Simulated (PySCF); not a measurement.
# C₂H₇GaGe: core binding energies at several levels of theory

How much do the core binding energies of C₂H₇GaGe (`C=[C]([GaH2])[GeH3]`) depend on the level of theory, and what does each level cost?

Computed with PySCF 2.14.0, with density-fitted response routines of our own, on a single molecule in the gas phase. Atoms are numbered from 0 throughout.

### Step 1. Starting geometry

11 atoms, charge 0, multiplicity 1; geometry from: GFN2-xTB. The atoms were then displaced at random by about 0.01 Å, so the start is not that level's minimum.

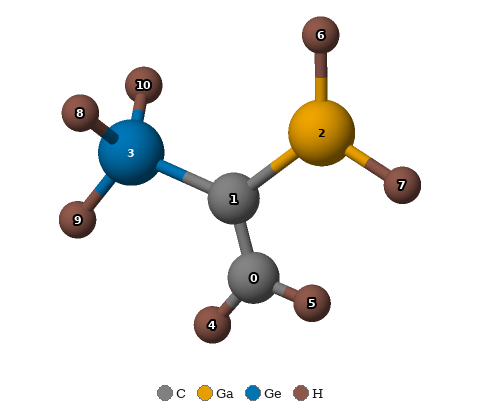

The starting geometry (carbon grey, gallium amber, germanium blue, hydrogen brown), atoms numbered.

### Step 2. Relaxing the molecule at PBE0-D3(BJ)/def2-SVP

Job settings and geometry (Å):

```
{"job": {"xc": "PBE0", "basis": "def2-SVP", "d3": "d3bj", "grid": 1, "shake": 0.01, "kind": "geom"}, "charge": 0, "multiplicity": 1}
C      0.002810     0.817990    -1.331510
C      0.055010     0.134260    -0.211730
Ga     1.926970    -0.390530     0.251980
Ge    -1.487580    -0.336990     0.824500
H     -0.953970     1.199890    -1.762210
H      0.878500     1.096950    -1.904760
H      2.412230    -1.242930     1.517960
H      3.060060     0.120650    -0.775290
H     -1.648740    -1.821330     0.965580
H     -2.758950     0.196650     0.179610
H     -1.448210     0.199550     2.230210
```

Launch:

```
OMP_NUM_THREADS=1 python probes_run.py task.json out
```

This one command runs all jobs of the session in turn.

The log of the run:

```text
step   0  E = -4081.04077506  max force = 0.031996
step   1  E = -4081.04600333  max force = 0.007701
step   2  E = -4081.04631936  max force = 0.002547
step   3  E = -4081.04634835  max force = 0.001114
step   4  E = -4081.04638106  max force = 0.000411
step   5  E = -4081.04638638  max force = 0.000227
optimisation converged
```

Wall time 71 s (1 thread of Arm Neoverse N1, shared host); peak memory 0.5 GiB.

Along the way:

```tsv
step	energy from step 0 (eV)	largest force component (eV/Å)
0	0.0000	1.6453
1	-0.1423	0.3960
2	-0.1509	0.1310
3	-0.1517	0.0573
4	-0.1525	0.0211
5	-0.1527	0.0117
```

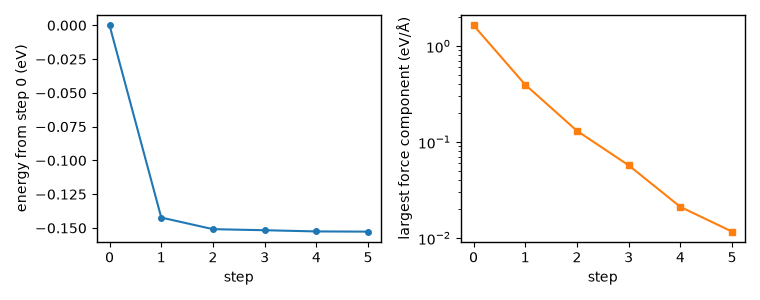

Energy and force, step by step.

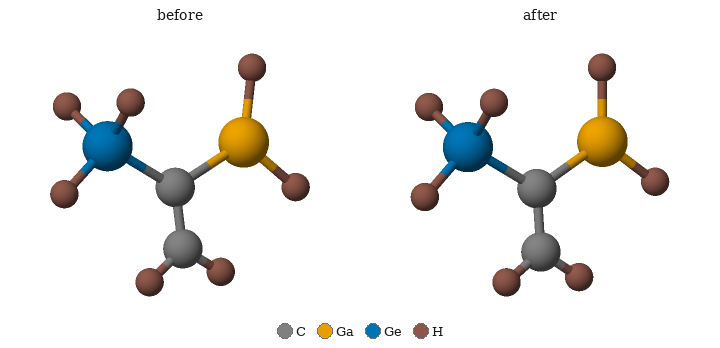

The geometry before (left) and after (right).

Close pairs (by a distance rule), those that changed most:

```tsv
bond	before (Å)	after (Å)	change (Å)
Ge3–H8	1.500	1.542	+0.042
Ga2–H7	1.613	1.574	-0.039
C1–Ga2	1.999	1.961	-0.038
Ge3–H10	1.505	1.542	+0.037
C0–C1	1.313	1.346	+0.033
Ga2–H6	1.601	1.572	-0.030
C1–Ge3	1.917	1.946	+0.029
Ge3–H9	1.522	1.543	+0.021
```

The end geometry stands in the next job.

```tsv
at the end point	value
point group (found at 0.08 Å tolerance)	Cs
rotational constants (GHz, main isotopes)	5.726, 1.120, 0.948
dipole moment (D)	0.79
```

### Step 3. Core holes by ΔSCF: SCAN, X2C

Job settings and geometry (Å):

```
{"job": {"kind": "xps"}, "charge": 0, "multiplicity": 1}
C     -0.027425     0.849714    -1.366232
C      0.113425     0.132759    -0.235320
Ga     1.928292    -0.401642     0.280120
Ge    -1.456792    -0.338072     0.813658
H     -1.003330     1.194136    -1.739852
H      0.833573     1.135846    -1.987053
H      2.193655    -1.247248     1.577941
H      3.098540     0.055888    -0.667674
H     -1.578584    -1.870521     0.930885
H     -2.724551     0.226375     0.138684
H     -1.338501     0.236869     2.239231
```

Level: delta-SCF UKS SCAN, pcX-2 on the ionised atom, pcseg-1 elsewhere, spin-free X2C.

The log of the run:

```text
ground state, core basis on atom 0 (C), 148 functions
  cycle   1  E = -4113.96386989  |g| = 4.26e-01
  cycle   2  E = -4113.87609796  |g| = 6.68e-01
  cycle   3  E = -4114.01069506  |g| = 8.33e-02
  cycle   4  E = -4114.01320316  |g| = 2.29e-02
  cycle   5  E = -4114.01328763  |g| = 1.64e-02
  cycle   6  E = -4114.01336787  |g| = 3.38e-03
  cycle   7  E = -4114.01337209  |g| = 4.74e-04
  E(ground) = -4114.40442417 Eh
hole in C 1s of atom 0
  cycle   1  E = -4102.74283903  |g| = 1.50e+00
  cycle   2  E = -4100.69175855  |g| = 2.15e+00
  cycle   3  E = -4103.01796038  |g| = 6.76e-01
  cycle   4  E = -4103.23116876  |g| = 4.58e-01
  cycle   5  E = -4103.32090796  |g| = 1.86e-01
  cycle   6  E = -4103.33810278  |g| = 2.52e-02
  cycle   7  E = -4103.33855014  |g| = 8.45e-03
  cycle   8  E = -4103.33863238  |g| = 3.12e-03
  cycle   9  E = -4103.33864880  |g| = 1.56e-03
  cycle  10  E = -4103.33865809  |g| = 8.89e-04
  cycle  11  E = -4103.33866146  |g| = 3.42e-04
  E(ion) = -4103.72886991 Eh   <S^2> = 0.7981   hole on atom = 1.000   binding energy = 290.497 eV
ground state, core basis on atom 1 (C), 148 functions
  cycle   1  E = -4114.01553654  |g| = 6.10e-02
  cycle   2  E = -4114.01481036  |g| = 5.74e-02
  cycle   3  E = -4114.01516327  |g| = 4.43e-02
  cycle   4  E = -4114.01572256  |g| = 5.02e-03
  cycle   5  E = -4114.01572884  |g| = 1.16e-03
  cycle   6  E = -4114.01573251  |g| = 2.82e-04
  E(ground) = -4114.40690439 Eh
hole in C 1s of atom 1
  cycle   1  E = -4102.75980783  |g| = 1.52e+00
  cycle   2  E = -4101.10113720  |g| = 2.20e+00
  cycle   3  E = -4103.22779666  |g| = 4.85e-01
  cycle   4  E = -4103.34418778  |g| = 1.89e-01
  cycle   5  E = -4103.35513399  |g| = 1.52e-01
  cycle   6  E = -4103.36722888  |g| = 1.95e-02
  cycle   7  E = -4103.36769039  |g| = 1.01e-02
  cycle   8  E = -4103.36790476  |g| = 6.86e-03
  cycle   9  E = -4103.36806910  |g| = 4.70e-03
  cycle  10  E = -4103.36813074  |g| = 2.31e-03
  cycle  11  E = -4103.36814949  |g| = 1.02e-03
  cycle  12  E = -4103.36815241  |g| = 4.00e-04
  E(ion) = -4103.75785117 Eh   <S^2> = 0.8226   hole on atom = 1.000   binding energy = 289.775 eV
```

Wall time 21 s (1 thread of Arm Neoverse N1, shared host); peak memory 0.45 GiB.

Binding energies by hole, beside the orbital energy of the ground state; the difference holds orbital relaxation and, for a density functional, its self-interaction error:

```tsv
hole	stands for	environment	ΔSCF (eV)	−ε (eV)	⟨S²⟩
C1s on C0	C0	terminal =CH2 carbon	290.50	274.3	0.798
C1s on C1	C1	fully substituted alkene carbon	289.78	273.9	0.823
```

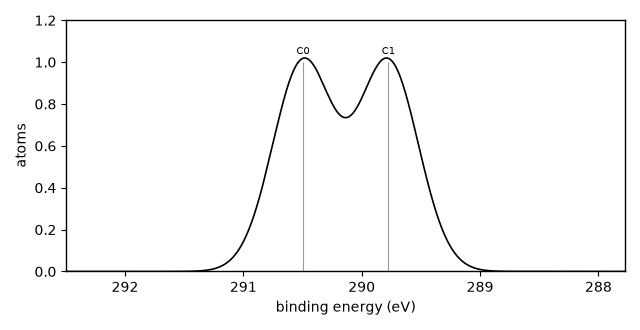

The C1s photoelectron lines, weighted by the number of atoms. Lines are broadened to a width of 0.60 eV (Gaussian).

### Step 4. X-ray photoelectron lines: B3LYP, X2C

The job, as its differences from that of step 3:

```diff
@@ -1,2 +1,2 @@
-{"job": {"kind": "xps"}, "charge": 0, "multiplicity": 1}
+{"job": {"kind": "xps", "xc": "B3LYP"}, "charge": 0, "multiplicity": 1}
 C     -0.027425     0.849714    -1.366232
```

With the program's defaults for keys left out, this is: delta-SCF UKS B3LYP, pcX-2 on the ionised atom, pcseg-1 elsewhere, spin-free X2C.

The log of the run:

```text
ground state, core basis on atom 0 (C), 148 functions
  cycle   1  E = -4114.24054495  |g| = 3.64e-01
  cycle   2  E = -4114.20248239  |g| = 5.03e-01
  cycle   3  E = -4114.27573487  |g| = 6.30e-02
  cycle   4  E = -4114.27679293  |g| = 2.95e-02
  cycle   5  E = -4114.27699374  |g| = 1.21e-02
  cycle   6  E = -4114.27703525  |g| = 9.90e-04
  cycle   7  E = -4114.27703427  |g| = 1.92e-04
  E(ground) = -4114.28395311 Eh
hole in C 1s of atom 0
  cycle   1  E = -4103.01155649  |g| = 1.51e+00
  cycle   2  E = -4101.97422923  |g| = 1.98e+00
  cycle   3  E = -4103.53006990  |g| = 3.31e-01
  cycle   4  E = -4103.57949444  |g| = 1.66e-01
  cycle   5  E = -4103.59333231  |g| = 8.64e-02
  cycle   6  E = -4103.59695974  |g| = 8.80e-03
  cycle   7  E = -4103.59703094  |g| = 3.48e-03
  cycle   8  E = -4103.59705658  |g| = 1.57e-03
  cycle   9  E = -4103.59706766  |g| = 7.15e-04
  cycle  10  E = -4103.59706695  |g| = 2.07e-04
  E(ion) = -4103.60400044 Eh   <S^2> = 0.7738   hole on atom = 1.000   binding energy = 290.616 eV
ground state, core basis on atom 1 (C), 148 functions
  cycle   1  E = -4114.27861917  |g| = 4.35e-02
  cycle   2  E = -4114.27837010  |g| = 3.57e-02
  cycle   3  E = -4114.27852249  |g| = 2.66e-02
  cycle   4  E = -4114.27870630  |g| = 2.34e-03
  cycle   5  E = -4114.27870941  |g| = 1.74e-04
  E(ground) = -4114.28575162 Eh
hole in C 1s of atom 1
  cycle   1  E = -4103.02942560  |g| = 1.53e+00
  cycle   2  E = -4101.97279025  |g| = 2.07e+00
  cycle   3  E = -4103.53950128  |g| = 4.38e-01
  cycle   4  E = -4103.59661171  |g| = 2.47e-01
  cycle   5  E = -4103.62793429  |g| = 4.43e-02
  cycle   6  E = -4103.62905864  |g| = 4.82e-03
  cycle   7  E = -4103.62911771  |g| = 2.66e-03
  cycle   8  E = -4103.62915006  |g| = 1.30e-03
  cycle   9  E = -4103.62915615  |g| = 4.67e-04
  E(ion) = -4103.63612306 Eh   <S^2> = 0.7784   hole on atom = 1.000   binding energy = 289.791 eV
```

It took 30 s on 1 thread of Arm Neoverse N1, shared host; peak memory 0.63 GiB.

Binding energies by hole, beside the orbital energy of the ground state; the difference holds orbital relaxation and, for a density functional, its self-interaction error:

```tsv
hole	stands for	environment	ΔSCF (eV)	−ε (eV)	⟨S²⟩
C1s on C0	C0	terminal =CH2 carbon	290.62	277.6	0.774
C1s on C1	C1	fully substituted alkene carbon	289.79	277.2	0.778
```

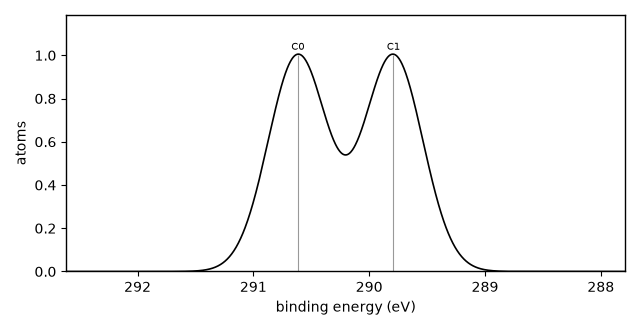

The C1s photoelectron lines, weighted by the number of atoms. Lines are broadened to a width of 0.60 eV (Gaussian).

### Step 5. Core holes by ΔSCF: PBE0, X2C

The job, as its differences from that of step 4:

```diff
@@ -1,2 +1,2 @@
-{"job": {"kind": "xps", "xc": "B3LYP"}, "charge": 0, "multiplicity": 1}
+{"job": {"kind": "xps", "xc": "PBE0"}, "charge": 0, "multiplicity": 1}
 C     -0.027425     0.849714    -1.366232
```

With the program's defaults for keys left out, this is: delta-SCF UKS PBE0, pcX-2 on the ionised atom, pcseg-1 elsewhere, spin-free X2C.

The log of the run:

```text
ground state, core basis on atom 0 (C), 148 functions
  cycle   1  E = -4113.51171305  |g| = 3.17e-01
  cycle   2  E = -4113.49495173  |g| = 3.90e-01
  cycle   3  E = -4113.53857344  |g| = 5.23e-02
  cycle   4  E = -4113.53923123  |g| = 2.70e-02
  cycle   5  E = -4113.53941315  |g| = 8.68e-03
  cycle   6  E = -4113.53943159  |g| = 6.63e-04
  cycle   7  E = -4113.53943184  |g| = 1.51e-04
  E(ground) = -4113.54551227 Eh
hole in C 1s of atom 0
  cycle   1  E = -4102.29419639  |g| = 1.51e+00
  cycle   2  E = -4101.49430803  |g| = 1.83e+00
  cycle   3  E = -4102.82217358  |g| = 3.13e-01
  cycle   4  E = -4102.87229743  |g| = 1.03e-01
  cycle   5  E = -4102.87799574  |g| = 5.07e-02
  cycle   6  E = -4102.87925090  |g| = 8.56e-03
  cycle   7  E = -4102.87934382  |g| = 4.15e-03
  cycle   8  E = -4102.87939267  |g| = 2.26e-03
  cycle   9  E = -4102.87941535  |g| = 8.76e-04
  cycle  10  E = -4102.87941574  |g| = 2.41e-04
  E(ion) = -4102.88549630 Eh   <S^2> = 0.7856   hole on atom = 1.000   binding energy = 290.074 eV
ground state, core basis on atom 1 (C), 148 functions
  cycle   1  E = -4113.54199628  |g| = 5.97e-02
  cycle   2  E = -4113.54176178  |g| = 3.59e-02
  cycle   3  E = -4113.54176239  |g| = 3.58e-02
  cycle   4  E = -4113.54210081  |g| = 4.69e-04
  cycle   5  E = -4113.54210247  |g| = 1.94e-04
  E(ground) = -4113.54829042 Eh
hole in C 1s of atom 1
  cycle   1  E = -4102.30926293  |g| = 1.53e+00
  cycle   2  E = -4101.44034803  |g| = 1.94e+00
  cycle   3  E = -4102.83013849  |g| = 4.15e-01
  cycle   4  E = -4102.88645405  |g| = 2.08e-01
  cycle   5  E = -4102.90842377  |g| = 3.75e-02
  cycle   6  E = -4102.90927374  |g| = 5.94e-03
  cycle   7  E = -4102.90938072  |g| = 3.63e-03
  cycle   8  E = -4102.90945359  |g| = 1.69e-03
  cycle   9  E = -4102.90946495  |g| = 5.96e-04
  cycle  10  E = -4102.90946702  |g| = 1.51e-04
  E(ion) = -4102.91557331 Eh   <S^2> = 0.7935   hole on atom = 1.000   binding energy = 289.331 eV
```

Wall time 30 s (1 thread of Arm Neoverse N1, shared host); peak memory 0.59 GiB.

The holes in one table. −ε is the ground-state orbital energy:

```tsv
hole	stands for	environment	ΔSCF (eV)	−ε (eV)	⟨S²⟩
C1s on C0	C0	terminal =CH2 carbon	290.07	279.0	0.786
C1s on C1	C1	fully substituted alkene carbon	289.33	278.7	0.794
```

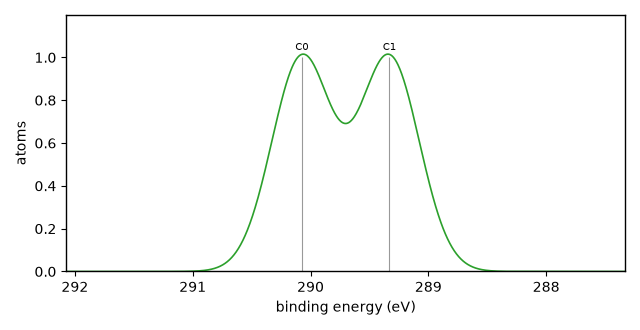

The C1s photoelectron lines, weighted by the number of atoms. Lines are broadened to a width of 0.60 eV (Gaussian).

### Step 6. X-ray photoelectron lines: PBE, X2C

The job, as its differences from that of step 5:

```diff
@@ -1,2 +1,2 @@
-{"job": {"kind": "xps", "xc": "PBE0"}, "charge": 0, "multiplicity": 1}
+{"job": {"kind": "xps", "xc": "PBE"}, "charge": 0, "multiplicity": 1}
 C     -0.027425     0.849714    -1.366232
```

Level: delta-SCF UKS PBE, pcX-2 on the ionised atom, pcseg-1 elsewhere, spin-free X2C.

The log of the run:

```text
ground state, core basis on atom 0 (C), 148 functions
  cycle   1  E = -4113.39194038  |g| = 4.66e-01
  cycle   2  E = -4113.21796318  |g| = 8.67e-01
  cycle   3  E = -4113.44741891  |g| = 1.11e-01
  cycle   4  E = -4113.45208455  |g| = 2.49e-02
  cycle   5  E = -4113.45223358  |g| = 1.72e-02
  cycle   6  E = -4113.45229573  |g| = 6.89e-03
  cycle   7  E = -4113.45231070  |g| = 7.35e-04
  cycle   8  E = -4113.45231055  |g| = 1.18e-04
  E(ground) = -4113.46058635 Eh
hole in C 1s of atom 0
  cycle   1  E = -4102.22121909  |g| = 1.52e+00
  cycle   2  E = -4099.80437211  |g| = 2.36e+00
  cycle   3  E = -4102.45414003  |g| = 7.09e-01
  cycle   4  E = -4102.62047174  |g| = 6.11e-01
  cycle   5  E = -4102.78705918  |g| = 1.90e-01
  cycle   6  E = -4102.80545740  |g| = 3.91e-02
  cycle   7  E = -4102.80635467  |g| = 9.08e-03
  cycle   8  E = -4102.80642967  |g| = 1.41e-03
  cycle   9  E = -4102.80642992  |g| = 7.36e-04
  cycle  10  E = -4102.80643204  |g| = 2.99e-04
  E(ion) = -4102.81471327 Eh   <S^2> = 0.7730   hole on atom = 1.000   binding energy = 289.689 eV
ground state, core basis on atom 1 (C), 148 functions
  cycle   1  E = -4113.45404292  |g| = 7.44e-02
  cycle   2  E = -4113.45297896  |g| = 6.68e-02
  cycle   3  E = -4113.45276418  |g| = 7.23e-02
  cycle   4  E = -4113.45418451  |g| = 6.08e-03
  cycle   5  E = -4113.45419974  |g| = 2.97e-04
  E(ground) = -4113.46262896 Eh
hole in C 1s of atom 1
  cycle   1  E = -4102.23268670  |g| = 1.54e+00
  cycle   2  E = -4099.16434456  |g| = 2.56e+00
  cycle   3  E = -4102.40581554  |g| = 7.81e-01
  cycle   4  E = -4102.71934152  |g| = 4.65e-01
  cycle   5  E = -4102.78051310  |g| = 3.23e-01
  cycle   6  E = -4102.83194147  |g| = 3.44e-02
  cycle   7  E = -4102.83268633  |g| = 1.08e-02
  cycle   8  E = -4102.83276720  |g| = 2.74e-03
  cycle   9  E = -4102.83277409  |g| = 9.61e-04
  cycle  10  E = -4102.83277766  |g| = 3.75e-04
  E(ion) = -4102.84109481 Eh   <S^2> = 0.7774   hole on atom = 1.000   binding energy = 289.027 eV
```

Wall time 13 s (1 thread of Arm Neoverse N1, shared host); peak memory 0.45 GiB.

The holes in one table. −ε is the ground-state orbital energy:

```tsv
hole	stands for	environment	ΔSCF (eV)	−ε (eV)	⟨S²⟩
C1s on C0	C0	terminal =CH2 carbon	289.69	269.7	0.773
C1s on C1	C1	fully substituted alkene carbon	289.03	269.5	0.777
```

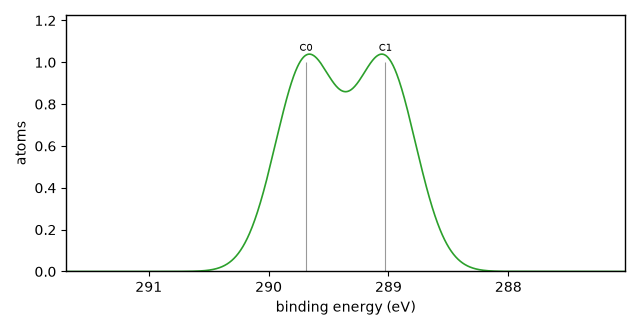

The C1s photoelectron lines, weighted by the number of atoms. Lines are broadened to a width of 0.60 eV (Gaussian).

### Step 7. Core-electron binding energies: HF, X2C

The job, as its differences from that of step 6:

```diff
@@ -1,2 +1,2 @@
-{"job": {"kind": "xps", "xc": "PBE"}, "charge": 0, "multiplicity": 1}
+{"job": {"kind": "xps", "xc": "HF"}, "charge": 0, "multiplicity": 1}
 C     -0.027425     0.849714    -1.366232
```

Method: delta-SCF UKS HF, pcX-2 on the ionised atom, pcseg-1 elsewhere, spin-free X2C.

The log of the run:

```text
ground state, core basis on atom 0 (C), 148 functions
  cycle   1  E = -4110.18922181  |g| = 3.03e-01
  cycle   2  E = -4110.23242733  |g| = 8.50e-02
  cycle   3  E = -4110.23616950  |g| = 2.60e-02
  cycle   4  E = -4110.23639560  |g| = 5.73e-03
  cycle   5  E = -4110.23640931  |g| = 1.92e-03
  cycle   6  E = -4110.23641108  |g| = 5.66e-04
  cycle   7  E = -4110.23641127  |g| = 2.45e-04
  E(ground) = -4110.23641127 Eh
hole in C 1s of atom 0
  cycle   1  E = -4098.97303440  |g| = 1.49e+00
  cycle   2  E = -4099.27754463  |g| = 9.07e-01
  cycle   3  E = -4099.55385141  |g| = 1.30e-01
  cycle   4  E = -4099.56302346  |g| = 4.41e-02
  cycle   5  E = -4099.56463778  |g| = 2.38e-02
  cycle   6  E = -4099.56622860  |g| = 1.59e-02
  cycle   7  E = -4099.56742474  |g| = 1.20e-02
  cycle   8  E = -4099.56844654  |g| = 7.97e-03
  cycle   9  E = -4099.56909355  |g| = 2.89e-03
  cycle  10  E = -4099.56913056  |g| = 9.61e-04
  cycle  11  E = -4099.56913423  |g| = 3.39e-04
  E(ion) = -4099.56913423 Eh   <S^2> = 0.9624   hole on atom = 1.000   binding energy = 290.271 eV
ground state, core basis on atom 1 (C), 148 functions
  cycle   1  E = -4110.24160223  |g| = 2.98e-02
  cycle   2  E = -4110.24171644  |g| = 6.50e-03
  cycle   3  E = -4110.24172423  |g| = 3.97e-03
  cycle   4  E = -4110.24172813  |g| = 2.68e-04
  E(ground) = -4110.24172813 Eh
hole in C 1s of atom 1
  cycle   1  E = -4099.00930100  |g| = 1.50e+00
  cycle   2  E = -4099.24514644  |g| = 1.01e+00
  cycle   3  E = -4099.60039063  |g| = 1.47e-01
  cycle   4  E = -4099.61054792  |g| = 3.79e-02
  cycle   5  E = -4099.61182079  |g| = 2.15e-02
  cycle   6  E = -4099.61317765  |g| = 1.63e-02
  cycle   7  E = -4099.61476359  |g| = 1.28e-02
  cycle   8  E = -4099.61620200  |g| = 8.56e-03
  cycle   9  E = -4099.61695638  |g| = 3.20e-03
  cycle  10  E = -4099.61699998  |g| = 1.15e-03
  cycle  11  E = -4099.61700736  |g| = 5.29e-04
  cycle  12  E = -4099.61700784  |g| = 1.23e-04
  E(ion) = -4099.61700784 Eh   <S^2> = 1.0033   hole on atom = 1.000   binding energy = 289.113 eV
```

Run time: 21 s. Hardware: 1 thread of Arm Neoverse N1, shared host; peak memory 0.51 GiB.

The holes in one table. −ε is the ground-state orbital energy:

```tsv
hole	stands for	environment	ΔSCF (eV)	−ε (eV)	⟨S²⟩
C1s on C0	C0	terminal =CH2 carbon	290.27 (doubtful)	306.5	0.962
C1s on C1	C1	fully substituted alkene carbon	289.11 (doubtful)	305.6	1.003
```

Doubtful: the ion did not converge, its hole moved, or its ⟨S²⟩ is well above 0.75.

### Step 8. Core-electron binding energies: SCAN, X2C

The job, as its differences from that of step 7:

```diff
@@ -1,2 +1,2 @@
-{"job": {"kind": "xps", "xc": "HF"}, "charge": 0, "multiplicity": 1}
+{"job": {"kind": "xps", "basis": "pcX-1"}, "charge": 0, "multiplicity": 1}
 C     -0.027425     0.849714    -1.366232
```

Level: delta-SCF UKS SCAN, pcX-1 on the ionised atom, pcseg-1 elsewhere, spin-free X2C.

The log of the run:

```text
ground state, core basis on atom 0 (C), 127 functions
  cycle   1  E = -4113.94674935  |g| = 4.11e-01
  cycle   2  E = -4113.86985112  |g| = 6.33e-01
  cycle   3  E = -4113.99078722  |g| = 7.94e-02
  cycle   4  E = -4113.99302816  |g| = 2.35e-02
  cycle   5  E = -4113.99310828  |g| = 1.79e-02
  cycle   6  E = -4113.99320297  |g| = 2.56e-03
  cycle   7  E = -4113.99320277  |g| = 4.01e-04
  E(ground) = -4114.38424162 Eh
hole in C 1s of atom 0
  cycle   1  E = -4102.72598138  |g| = 1.50e+00
  cycle   2  E = -4100.72008351  |g| = 2.12e+00
  cycle   3  E = -4102.98887229  |g| = 6.85e-01
  cycle   4  E = -4103.21354339  |g| = 4.50e-01
  cycle   5  E = -4103.29941428  |g| = 1.87e-01
  cycle   6  E = -4103.31709849  |g| = 2.45e-02
  cycle   7  E = -4103.31754603  |g| = 6.99e-03
  cycle   8  E = -4103.31760495  |g| = 2.83e-03
  cycle   9  E = -4103.31762268  |g| = 1.35e-03
  cycle  10  E = -4103.31763127  |g| = 8.49e-04
  cycle  11  E = -4103.31762942  |g| = 3.13e-04
  E(ion) = -4103.70792125 Eh   <S^2> = 0.7955   hole on atom = 1.000   binding energy = 290.517 eV
ground state, core basis on atom 1 (C), 127 functions
  cycle   1  E = -4113.99235094  |g| = 5.96e-02
  cycle   2  E = -4113.98844227  |g| = 1.32e-01
  cycle   3  E = -4113.99320471  |g| = 7.80e-03
  cycle   4  E = -4113.99322608  |g| = 3.66e-03
  cycle   5  E = -4113.99323281  |g| = 1.39e-03
  cycle   6  E = -4113.99323205  |g| = 3.15e-04
  E(ground) = -4114.38445400 Eh
hole in C 1s of atom 1
  cycle   1  E = -4102.74045568  |g| = 1.52e+00
  cycle   2  E = -4101.11416788  |g| = 2.16e+00
  cycle   3  E = -4103.19448809  |g| = 5.04e-01
  cycle   4  E = -4103.32292738  |g| = 1.77e-01
  cycle   5  E = -4103.33179900  |g| = 1.50e-01
  cycle   6  E = -4103.34386778  |g| = 1.76e-02
  cycle   7  E = -4103.34428655  |g| = 9.15e-03
  cycle   8  E = -4103.34450974  |g| = 6.04e-03
  cycle   9  E = -4103.34463440  |g| = 4.11e-03
  cycle  10  E = -4103.34469207  |g| = 1.99e-03
  cycle  11  E = -4103.34469945  |g| = 8.68e-04
  cycle  12  E = -4103.34470601  |g| = 3.20e-04
  E(ion) = -4103.73463927 Eh   <S^2> = 0.8169   hole on atom = 1.000   binding energy = 289.796 eV
```

It took 17 s on 1 thread of Arm Neoverse N1, shared host; peak memory 0.42 GiB.

Binding energies by hole, beside the orbital energy of the ground state; the difference holds orbital relaxation and, for a density functional, its self-interaction error:

```tsv
hole	stands for	environment	ΔSCF (eV)	−ε (eV)	⟨S²⟩
C1s on C0	C0	terminal =CH2 carbon	290.52	274.2	0.795
C1s on C1	C1	fully substituted alkene carbon	289.80	273.8	0.817
```

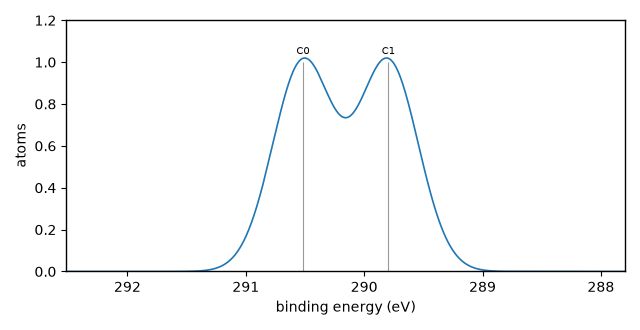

The C1s photoelectron lines, weighted by the number of atoms. Lines are broadened to a width of 0.60 eV (Gaussian).

(Part 1 of 2 ends here.)
